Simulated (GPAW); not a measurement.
## Screening of a field by a 8-layer slab of Au(100)

How does a 8-layer slab of Au(100) screen a perpendicular field?

Program: GPAW 26.7.0. Level of theory: GPAW, PAW setups; slab in vacuum, relaxation, in the first sound run; inputs show where later runs differ. Results are calculated unless marked as measured.

## 1. The structure

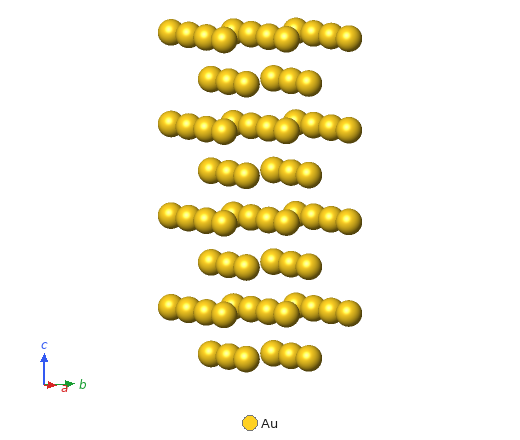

Start, viewed from the side, with the c axis up; gold yellow. 3×2×1 cells are drawn. Some periodic images of atoms are drawn too.

The cell holds 8 atoms: 8 Au. Its edges and angles: a = 2.885 Å, b = 2.885 Å, c = 30.280 Å, α = 90.0°, β = 90.0°, γ = 90.0°. Vacuum lies along c.

## 2. Relaxing the atoms

Forces are removed first; all later runs use this geometry. The lowest 4 atoms are held at bulk positions and keep their forces.

run.py reads:

```python
import json
import numpy as np
from ase import Atoms
from ase.constraints import FixAtoms
from ase.optimize import BFGS
from gpaw import GPAW, PW

slab = Atoms(
    ['Au', 'Au', 'Au', 'Au', 'Au', 'Au', 'Au', 'Au'],
    positions=[
        [1.44250, 1.44250, 8.00000],
        [0.00000, 0.00000, 10.04000],
        [1.44250, 1.44250, 12.08000],
        [0.00000, 0.00000, 14.12000],
        [1.44250, 1.44250, 16.16000],
        [0.00000, 0.00000, 18.20000],
        [1.44250, 1.44250, 20.24000],
        [0.00000, 0.00000, 22.28000]],
    cell=[[2.885, 0.0, 0.0], [0.0, 2.885, 0.0], [0.0, 0.0, 30.28]],
    pbc=[True, True, False])

slab.calc = GPAW(mode=PW(400), xc='PBE', kpts={'size': (11, 11, 1), 'gamma': True},
                 occupations={'name': 'fermi-dirac', 'width': 0.1}, nbands='160%',
                 convergence={'density': 1e-05}, maxiter=200,
                 poissonsolver={'dipolelayer': 'xy'},
                 symmetry={'tolerance': 1e-3, 'extra_ids': [1, 1, 1, 1, 0, 0, 0, 0]}, txt='slab.txt')
result = {}
slab.set_constraint(FixAtoms([0, 1, 2, 3]))
path = []
opt = BFGS(slab, maxstep=0.2)
opt.attach(lambda: path.append((slab.get_potential_energy(), slab.positions.tolist(), slab.get_forces().tolist())))
result['relaxed'] = bool(opt.run(fmax=0.03, steps=40))
result['path'] = path
energy = slab.get_potential_energy()
fermi = slab.calc.get_fermi_level()
v = slab.calc.get_electrostatic_potential().mean((0, 1)) - fermi
n = slab.calc.get_pseudo_density().mean((0, 1))
L = slab.cell[2, 2]
z = np.arange(len(v)) * L / len(v)
low, high = slab.positions[:, 2].min(), slab.positions[:, 2].max()
below, above = np.interp([low - 5.8, high + 5.8], z, v)
slopes = [np.interp(x, z, np.gradient(v, z)) for x in (low - 5.8, high + 5.8)]
eps = np.array([[slab.calc.get_eigenvalues(k, s) for k in range(len(slab.calc.get_ibz_k_points()))]
                for s in range(slab.calc.get_number_of_spins())]) - fermi
top, bottom = eps[eps < 0].max(), eps[eps > 0].min()
dipole = slab.get_dipole_moment()[2]
print(f'energy {energy:.4f} eV, Fermi level {fermi:.4f} eV, dipole {dipole:.5f} e A')
print(f'potential 5.8 A off the faces, from the Fermi level: lower {below:.4f} eV, upper {above:.4f} eV')
print(f'slope of the potential there: lower {slopes[0]:.5f}, upper {slopes[1]:.5f} eV/A')
print(f'nearest levels on the mesh: {top:.4f} and {bottom:.4f} eV')
print('magnetic moment', round(slab.get_magnetic_moment(), 3))
result.update(energy=energy, fermi=fermi, dipole=dipole, below=below, above=above, slopes=slopes, edges=[top, bottom],
              z=z.tolist(), v=v.tolist(), n=n.tolist(), positions=slab.positions.tolist(),
              forces=slab.get_forces(apply_constraint=False).tolist(), moments=slab.get_magnetic_moments().tolist())
json.dump(result, open('result.json', 'w'))
```

Run with:

```console
$ OMP_NUM_THREADS=1 OPENBLAS_NUM_THREADS=1 python run.py
```

Log:

```text
Step          Energy          fmax
BFGS:    0      -23.983758        0.450882
BFGS:    1      -23.986909        0.429977
BFGS:    2      -24.037794        0.356977
BFGS:    3      -24.042611        0.353290
BFGS:    4      -24.053993        0.323311
BFGS:    5      -24.066465        0.324945
BFGS:    6      -24.086799        0.276601
BFGS:    7      -24.098945        0.254175
BFGS:    8      -24.103284        0.227500
BFGS:    9      -24.106301        0.216858
BFGS:   10      -24.110243        0.123338
BFGS:   11      -24.112567        0.063426
BFGS:   12      -24.113559        0.033991
BFGS:   13      -24.113654        0.023570
energy -24.0804 eV, Fermi level 2.9632 eV, dipole -0.00287 e A
potential 5.8 A off the faces, from the Fermi level: lower 5.0919 eV, upper 5.1434 eV
slope of the potential there: lower -0.00002, upper 0.00001 eV/A
nearest levels on the mesh: -0.0454 and 0.0651 eV
magnetic moment 0.0
```

It took 41 min on 1 thread of Arm Neoverse V2, shared host; peak memory 0.32 GiB.

Step by step:

| step | energy less that of the first step (eV) | largest force (eV/Å) |
| --- | --- | --- |
| 1 | 0.0000 | 0.4509 |
| 2 | -0.0031 | 0.4300 |
| 3 | -0.0534 | 0.3570 |
| 4 | -0.0581 | 0.3533 |
| 5 | -0.0693 | 0.3233 |
| 6 | -0.0816 | 0.3249 |
| 7 | -0.1019 | 0.2766 |
| 8 | -0.1140 | 0.2542 |
| 9 | -0.1184 | 0.2275 |
| 10 | -0.1215 | 0.2169 |
| 11 | -0.1255 | 0.1233 |
| 12 | -0.1278 | 0.0634 |
| 13 | -0.1287 | 0.0340 |
| 14 | -0.1288 | 0.0236 |

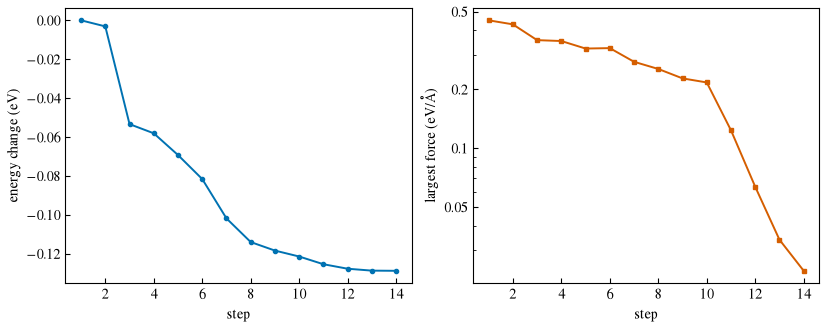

Energy and largest force along the relaxation.

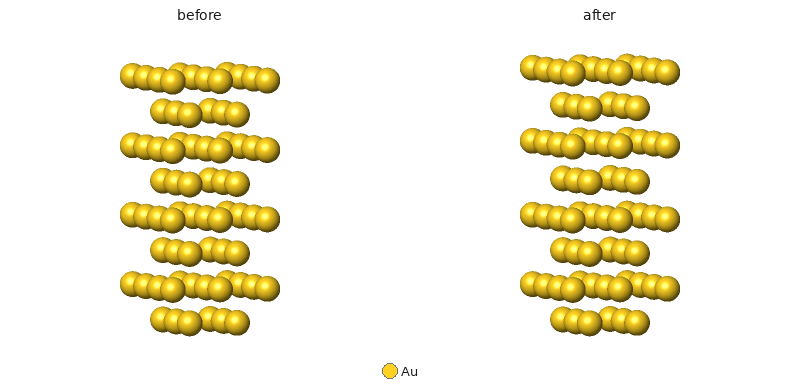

Before and after, at one scale.

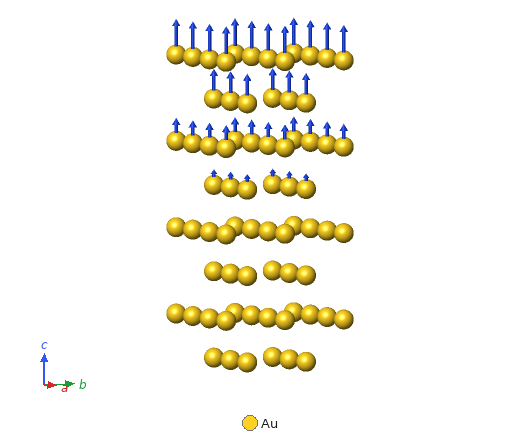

Displacements in the relaxation, exaggerated; the longest in the cell stands for 0.48 Å. 3×2×1 cells are drawn. Some periodic images of atoms are drawn too.

The atoms that moved most (Å):

```csv
atom,dx,dy,dz,length
Au8,0.000,0.000,0.482,0.482
Au7,0.000,0.000,0.381,0.381
Au6,0.000,0.000,0.263,0.263
Au5,0.000,0.000,0.133,0.133
```

Final coordinates:

```xyz
8
Lattice="2.8850 0.0000 0.0000 0.0000 2.8850 0.0000 0.0000 0.0000 30.2800" Properties=species:S:1:pos:R:3
Au    1.4425    1.4425    8.0000
Au    0.0000    0.0000   10.0400
Au    1.4425    1.4425   12.0800
Au    0.0000    0.0000   14.1200
Au    1.4425    1.4425   16.2925
Au    0.0000    0.0000   18.4635
Au    1.4425    1.4425   20.6215
Au    0.0000    0.0000   22.7620
```

Numbers from this step:

```yaml
dipole_along_the_normal: -0.002870 e·Å
levels_nearest_the_fermi_level_on_the_mesh: -0.04540, 0.06509 eV from the Fermi level
upper_work_function: 5.143 eV
lower_work_function: 5.092 eV
```

The electrostatic potential energy of an electron (without an applied field's), less the Fermi level, planar mean oscillates, so the rows of the table below give means over windows of 2.16 Å about each position, cut where the curve ends. Its maxima inside the range that stand out by 2 % of the span (Å: eV): 9.0: -1.45, 11.0: -1.65, 13.1: -1.62, 15.2: -0.409, 17.4: -0.353, 19.6: -0.430, 21.7: -0.425. Its minima: 8.0: -19.5, 10.1: -19.9, 12.1: -19.9, 14.2: -19.8, 16.3: -19.7, 18.5: -19.7, 20.7: -19.7, 22.7: -19.2.

Electrostatic potential energy of an electron (without an applied field's), less the Fermi level, planar mean against z; means over each step:

| z (Å) | electrostatic potential energy of an electron (without an applied field's), less the Fermi level, planar mean (eV) |
| --- | --- |
| 1.08 | 5.09 |
| 3.24 | 5.09 |
| 5.40 | 4.96 |
| 7.56 | -7.39 |
| 9.72 | -9.62 |
| 11.88 | -9.62 |
| 14.04 | -9.38 |
| 16.20 | -9.05 |
| 18.36 | -9.03 |
| 20.52 | -9.03 |
| 22.68 | -8.50 |
| 24.84 | 4.56 |
| 27.00 | 5.14 |
| 29.16 | 5.14 |

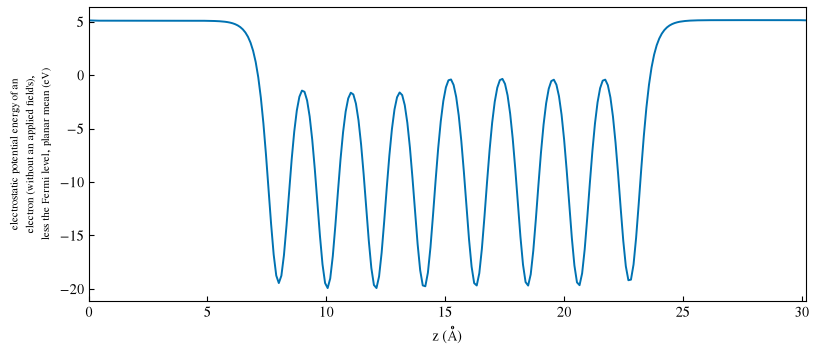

Electrostatic potential energy of an electron (without an applied field's), less the Fermi level, planar mean, plotted against z.

The pseudo valence density, planar mean oscillates, so the rows of the table below give means over windows of 2.16 Å about each position, cut where the curve ends. Its maxima inside the range that stand out by 2 % of the span (Å: e/Å³): 8.0: 1.11, 9.9: 1.09, 12.1: 1.12, 14.1: 1.10, 16.2: 1.10, 18.4: 1.09, 20.5: 1.09, 22.7: 1.10. Its minima: 9.1: 0.338, 11.0: 0.337, 13.2: 0.344, 15.1: 0.283, 17.3: 0.284, 19.5: 0.290, 21.6: 0.293.

The pseudo valence density, planar mean by z; means over each step:

| z (Å) | pseudo valence density, planar mean (e/Å³) |
| --- | --- |
| 3.24 | 1.5e-5 |
| 5.40 | 0.00597 |
| 7.56 | 0.539 |
| 9.72 | 0.635 |
| 11.88 | 0.633 |
| 14.04 | 0.623 |
| 16.20 | 0.610 |
| 18.36 | 0.611 |
| 20.52 | 0.612 |
| 22.68 | 0.597 |
| 24.84 | 0.0284 |
| 27.00 | 6.1e-5 |

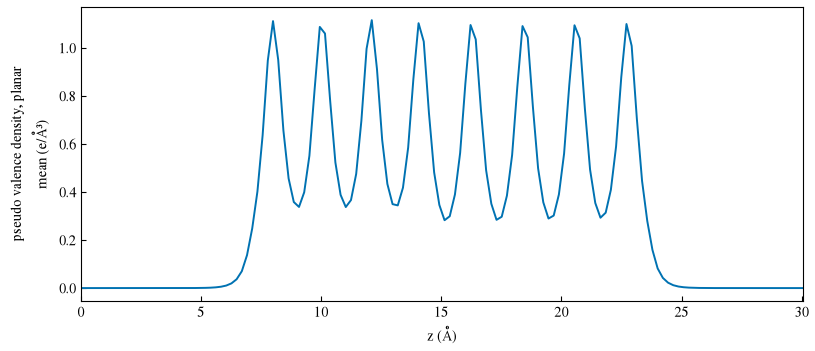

Pseudo valence density, planar mean, plotted against z.

The relaxation lowered the energy of the cell by 0.129 eV (energies extrapolated to zero smearing; the optimiser's log prints free energies). The largest force left on a free atom is 0.024 eV/Å.

## 3. The slab's potential

With the geometry fixed, the planar mean of the potential gives the vacuum level on each side.

This step: GPAW, PAW setups; slab in vacuum (GPAW 26.7.0).

run.py: that of step 2 with these lines changed.

```diff
@@ -3,4 +3,2 @@
 from ase import Atoms
-from ase.constraints import FixAtoms
-from ase.optimize import BFGS
 from gpaw import GPAW, PW
@@ -14,6 +12,6 @@
         [0.00000, 0.00000, 14.12000],
-        [1.44250, 1.44250, 16.16000],
-        [0.00000, 0.00000, 18.20000],
-        [1.44250, 1.44250, 20.24000],
-        [0.00000, 0.00000, 22.28000]],
+        [1.44250, 1.44250, 16.29255],
+        [0.00000, -0.00000, 18.46348],
+        [1.44250, 1.44250, 20.62148],
+        [0.00000, 0.00000, 22.76199]],
     cell=[[2.885, 0.0, 0.0], [0.0, 2.885, 0.0], [0.0, 0.0, 30.28]],
@@ -25,10 +23,4 @@
                  poissonsolver={'dipolelayer': 'xy'},
-                 symmetry={'tolerance': 1e-3, 'extra_ids': [1, 1, 1, 1, 0, 0, 0, 0]}, txt='slab.txt')
+                 symmetry={'tolerance': 1e-3}, txt='slab.txt')
 result = {}
-slab.set_constraint(FixAtoms([0, 1, 2, 3]))
-path = []
-opt = BFGS(slab, maxstep=0.2)
-opt.attach(lambda: path.append((slab.get_potential_energy(), slab.positions.tolist(), slab.get_forces().tolist())))
-result['relaxed'] = bool(opt.run(fmax=0.03, steps=40))
-result['path'] = path
 energy = slab.get_potential_energy()
```

Log:

```text
energy -24.0804 eV, Fermi level 2.9631 eV, dipole -0.00303 e A
potential 5.8 A off the faces, from the Fermi level: lower 5.0924 eV, upper 5.1434 eV
slope of the potential there: lower -0.00002, upper 0.00000 eV/A
nearest levels on the mesh: -0.0454 and 0.0651 eV
magnetic moment 0.0
```

Wall time 6.3 min (1 thread); peak memory 0.31 GiB.

This step gave:

```
dipole along the normal : -0.003030 e·Å
```

The electrostatic potential energy of an electron (without an applied field's), less the Fermi level, planar mean oscillates, so the rows of the table below give means over windows of 2.16 Å about each position, cut where the curve ends. Its maxima inside the range that stand out by 2 % of the span (Å: eV): 9.0: -1.45, 11.0: -1.65, 13.1: -1.62, 15.2: -0.409, 17.4: -0.353, 19.6: -0.431, 21.7: -0.425. Its minima: 8.0: -19.5, 10.1: -19.9, 12.1: -19.9, 14.2: -19.8, 16.3: -19.7, 18.5: -19.7, 20.7: -19.7, 22.7: -19.2.

Electrostatic potential energy of an electron (without an applied field's), less the Fermi level, planar mean against z; means over each step:

(Unchanged from step 2.)

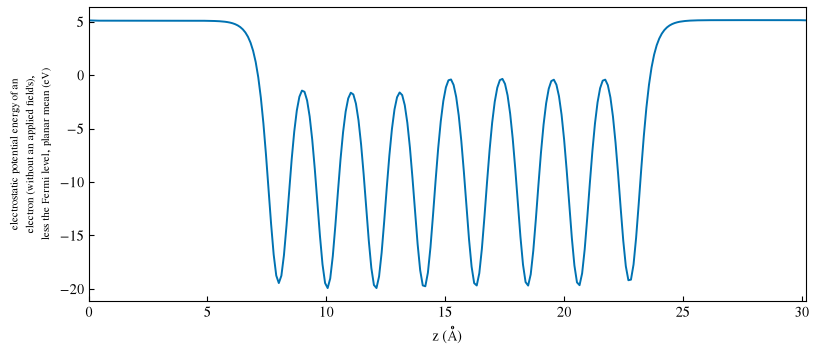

Electrostatic potential energy of an electron (without an applied field's), less the Fermi level, planar mean, plotted against z.

The pseudo valence density, planar mean oscillates, so the rows of the table below give means over windows of 2.16 Å about each position, cut where the curve ends. Its maxima inside the range that stand out by 2 % of the span (Å: e/Å³): 8.0: 1.11, 9.9: 1.09, 12.1: 1.12, 14.1: 1.10, 16.2: 1.10, 18.4: 1.09, 20.5: 1.09, 22.7: 1.10. Its minima: 9.1: 0.338, 11.0: 0.337, 13.2: 0.344, 15.1: 0.283, 17.3: 0.284, 19.5: 0.290, 21.6: 0.293.

The pseudo valence density, planar mean by z; means over each step:

```csv
z (Å),"pseudo valence density, planar mean (e/Å³)"
3.24,1.5e-5
5.40,0.00597
7.56,0.539
9.72,0.635
11.88,0.633
14.04,0.623
16.20,0.610
18.36,0.611
20.52,0.612
22.68,0.597
24.84,0.0284
27.00,6.1e-5
```

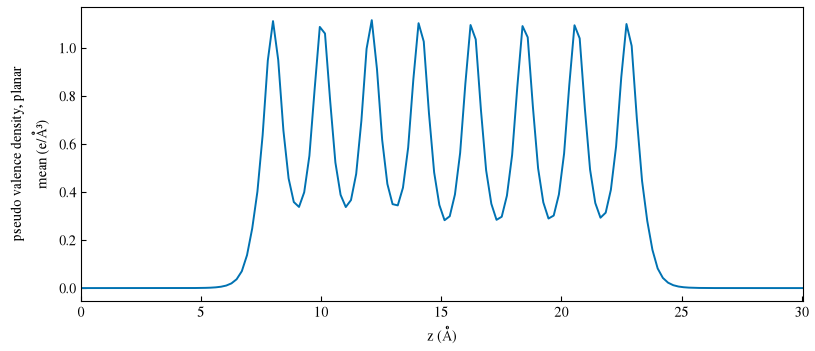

Pseudo valence density, planar mean against z.

Force by atom:

```csv
atom,x (eV/Å),y (eV/Å),z (eV/Å),size
Au1,0.000,0.000,-0.453,0.453
Au2,0.000,0.000,-0.141,0.141
Au3,0.000,0.000,0.010,0.010
Au4,0.000,0.000,0.576,0.576
Au5,0.000,0.000,0.021,0.021
Au6,0.000,0.000,-0.024,0.024
Au7,0.000,0.000,0.013,0.013
Au8,0.000,0.000,-0.003,0.003
```

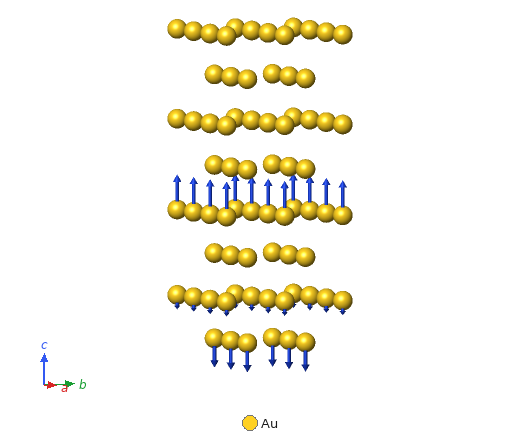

Force as arrows, the longest 0.576 eV/Å. 3×2×1 cells are drawn. Some periodic images of atoms are drawn too.

The potential is flat to 1.9e-5 eV/Å where it is read, so the vacuum is wide enough.

## 4. In a field

A uniform field along the normal polarises the slab; the atoms stay fixed, so this is the electronic response alone.

run.py: that of step 3 with these lines changed.

```diff
@@ -4,2 +4,3 @@
 from gpaw import GPAW, PW
+from gpaw.external import ConstantElectricField
 
@@ -23,2 +24,3 @@
                  poissonsolver={'dipolelayer': 'xy'},
+                 external=ConstantElectricField(-0.2, [0, 0, 1]),
                  symmetry={'tolerance': 1e-3}, txt='slab.txt')
```

Log:

```text
energy -24.0971 eV, Fermi level 2.9419 eV, dipole -0.16463 e A
potential 5.8 A off the faces, from the Fermi level: lower 3.3792 eV, upper 6.9584 eV
slope of the potential there: lower 0.00002, upper 0.00001 eV/A
nearest levels on the mesh: -0.0458 and 0.0652 eV
magnetic moment 0.0
```

Elapsed: 28 min, on 1 thread; peak memory 0.62 GiB.

Numbers from this step:

| Item | Value |
| --- | --- |
| dipole along the normal | -0.1646 e·Å |
| levels nearest the Fermi level on the mesh | -0.04575, 0.06516 eV from the Fermi level |
| potential below the slab, the applied field's own ramp left out | 3.379 eV from the Fermi level |
| potential above the slab, the applied field's own ramp left out | 6.958 eV from the Fermi level |

The electrostatic potential energy of an electron (without an applied field's), less the Fermi level, planar mean oscillates, so the rows of the table below give means over windows of 2.16 Å about each position, cut where the curve ends. Its maxima inside the range that stand out by 2 % of the span (Å: eV): 9.0: -2.68, 11.0: -2.47, 13.1: -2.03, 15.2: -0.387, 17.4: 0.100, 19.6: 0.455, 21.7: 0.887, 29.2: 6.96. Its minima: 8.0: -20.9, 10.1: -20.9, 12.1: -20.5, 14.2: -20.0, 16.3: -19.4, 18.5: -19.0, 20.7: -18.6, 22.7: -17.7.

Table of electrostatic potential energy of an electron (without an applied field's), less the Fermi level, planar mean by z; means over each step:

```
z (Å)  electrostatic potential energy of an electron (without an applied field's), less the Fermi level, planar mean (eV)
 1.08                                                                                                                3.53
 3.24                                                                                                                3.38
 5.40                                                                                                                3.26
 7.56                                                                                                               -8.90
 9.72                                                                                                               -10.7
11.88                                                                                                               -10.3
14.04                                                                                                               -9.60
16.20                                                                                                               -8.84
18.36                                                                                                               -8.39
20.52                                                                                                               -7.96
22.68                                                                                                               -7.00
24.84                                                                                                                6.35
27.00                                                                                                                6.96
29.16                                                                                                                6.88
```

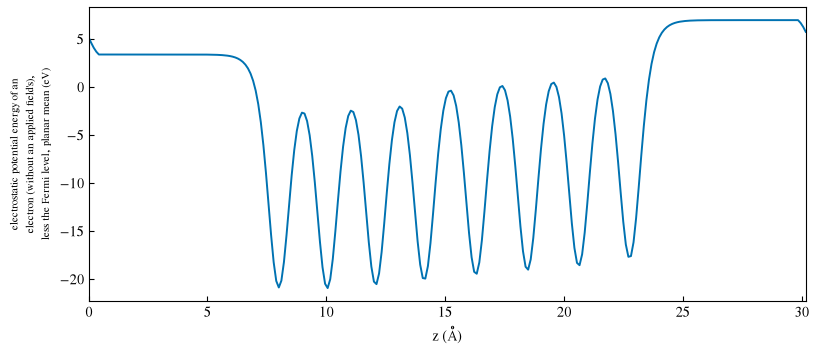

Electrostatic potential energy of an electron (without an applied field's), less the Fermi level, planar mean against z.

Force by atom:

```
atom  x (eV/Å)  y (eV/Å)  z (eV/Å)   size
 Au1     0.000     0.000    -0.449  0.449
 Au2     0.000     0.000    -0.145  0.145
 Au3     0.000     0.000     0.010  0.010
 Au4     0.000     0.000     0.576  0.576
 Au5     0.000     0.000     0.020  0.020
 Au6     0.000     0.000    -0.024  0.024
 Au7     0.000     0.000     0.008  0.008
 Au8     0.000     0.000     0.003  0.003
```

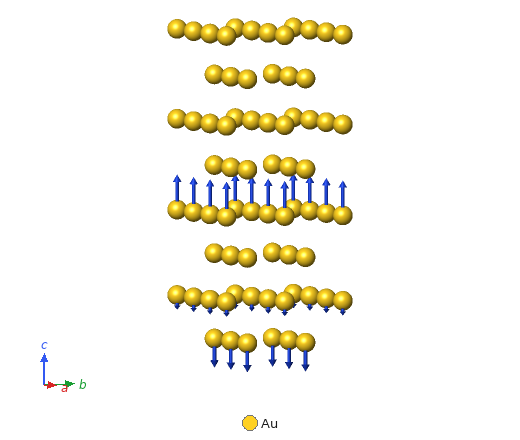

Force as arrows, the longest 0.576 eV/Å. 3×2×1 cells are drawn. Some periodic images of atoms are drawn too.

The dipole is now -0.165 e Å, against -0.0030 in the run without a field.

(Continued in part 2 of 2.)

[Logs are printed without paths, hosts, clocks, repeated set-up lines and the standing remarks that a program may print on its own settings, such as how far it seeks lower states.]

[Hosts, paths, dates, database ids (printed as entryN), source tags and the programs' standing remarks are cut or masked in the printed files.]
